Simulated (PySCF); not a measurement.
Input file:

```
{"job": {"kind": "nmr", "xc": "PBE0", "basis": "pcSseg-1"}, "charge": 0, "multiplicity": 1}
S      5.318734     0.771521    -0.305571
Si     3.638345    -0.189919     0.641628
Si     1.705339     0.477016    -0.418220
N      0.447971    -0.261880     0.505753
C     -0.916166    -0.177858     0.296826
C     -1.797284    -0.817502     1.168552
C     -3.162401    -0.738249     0.973797
C     -3.675858    -0.020441    -0.092908
C     -2.806683     0.615263    -0.963888
C     -1.440641     0.539825    -0.774455
H      5.020197     0.442957    -1.553158
H      3.836552     0.238135     2.023266
H      3.939330    -1.624635     0.602666
H      1.633597     0.005285    -1.815077
H      1.508378     1.934742    -0.462009
H      0.676552    -0.815532     1.317773
H     -1.400182    -1.379344     2.003822
H     -3.827997    -1.239419     1.661385
H     -4.742590     0.042723    -0.244059
H     -3.195039     1.179061    -1.799598
H     -0.769077     1.035192    -1.457591
```

Launched as:

```sh
OMP_NUM_THREADS=1 python probes_run.py task.json out
```

Geometry: GFN2-xTB.

Theory: PBE0/pcSseg-1, SCF density, gas phase, non-relativistic (PySCF).

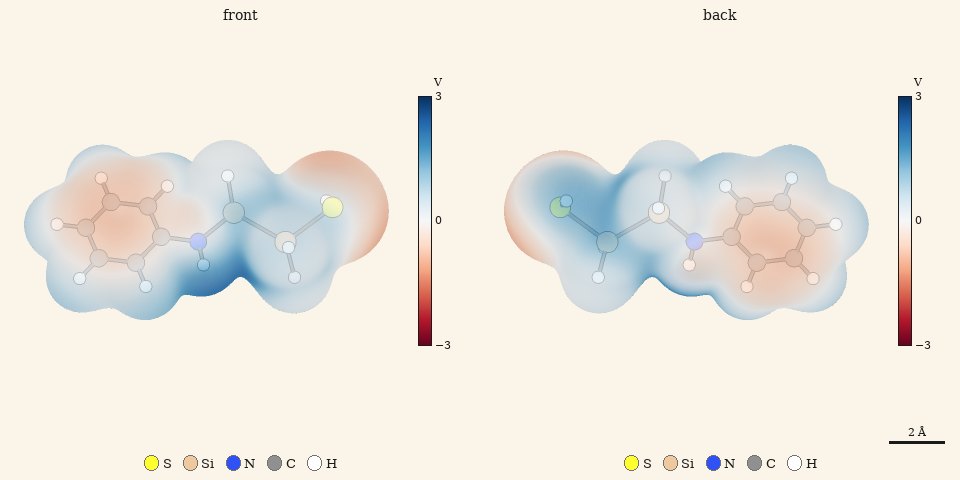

C$_{6}$H$_{11}$NSSi$_{2}$. The electrostatic potential painted on the density surface at 0.002 e/bohr³, seen from the front and from behind; the colour scale runs from red (negative) to blue (positive).

### Describe the electrostatic potential map.

The most negative region (about −0.9 V) lies over S1, the most positive (about +2.2 V) over Si2 and H16.

### How polar is the molecule by this calculation?

Its dipole moment is 1.43 D.

The PBE0/pcSseg-1 NMR shielding run behind this (21 atoms in its input) needed 2.2 min of wall time on one thread of Arm Neoverse N1, with a peak memory of 1.1 GiB. The host was shared, so the time is rough.
